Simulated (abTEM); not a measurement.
# MgB₂: tilting the beam through the 010 reflection

MgB₂, hexagonal, space group P6/mmm (No. 191), with a = 3.086 Å and c = 3.521 Å. A beam of 100 keV electrons is tilted in steps through the Bragg condition of 010 (1.0 on the axis, a tilt of 6.92 mrad), in a multislice simulation (abTEM) with the atoms at rest. It is also turned 46 mrad off the zone axis [100], so that at the Bragg condition 89 % or more of the intensity stays in the row of reflections through the direct beam and 010.

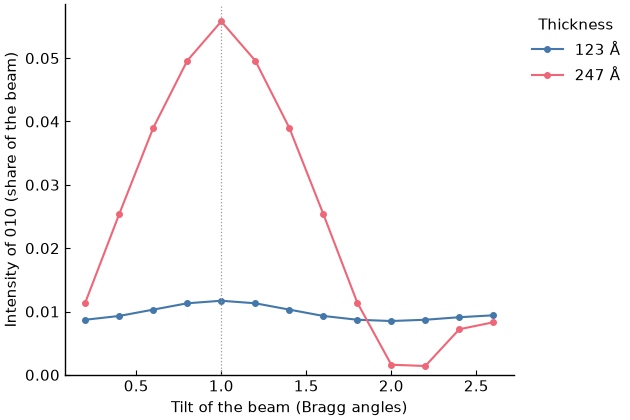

Behind 247 Å the highest value shown is 5.6 %, at the Bragg condition. The potential includes the change by bonding. With free atoms alone the curve for 247 Å would differ by up to 42 % of its highest value; such differences let electron diffraction measure bonding.

Measured cost: 31 s on 1 thread of Arm Neoverse N1, shared host (abTEM, rocking curves, MgB2).
